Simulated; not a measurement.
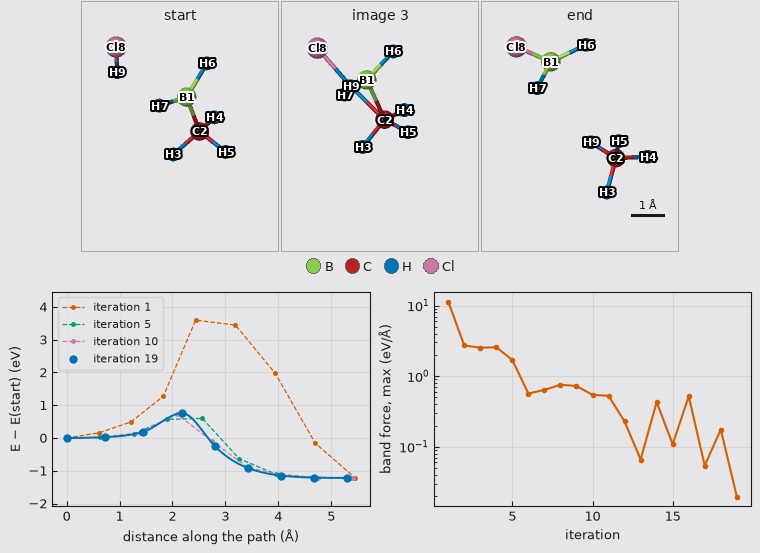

NEB run on CH6BCl, made up at the start of CH5B and HCl. Images are numbered from 0 (start) to 8 (end). The plot follows the band through its iterations. A ball-and-stick model, seen from a free direction.

Theory: RKS B3LYP/6-31G* in the program. Settings: 7 movable images; climbing image; force threshold 0.03 eV/Å; iteration limit 60; starting path through a guess of the saddle point.

How did the profile develop, and is the result final?

Answer. The result is final at these settings. The band converged in 19 iterations. The largest component of the band force went from 11 to 0.02 eV/Å. The climbing image converged on the top of the path. Its vibrational analysis gives one imaginary mode (990i cm⁻¹), as a transition state must have. The first iteration put the highest image at 3.59 eV. Forward barrier 0.76 eV, backward barrier 1.98 eV, with image 3 at the top; the reaction energy is −1.22 eV.

Limits of the set-up: the start holds two separate molecules, 3.1 Å apart at their closest, whose relative position is a soft coordinate and is computed without a dispersion correction.

Cost: 6.6 min on 1 thread of Intel(R) Xeon(R) Platinum 8375C CPU @ 2.90GHz (Ice Lake) (shared host), peak memory 0.13 GiB.
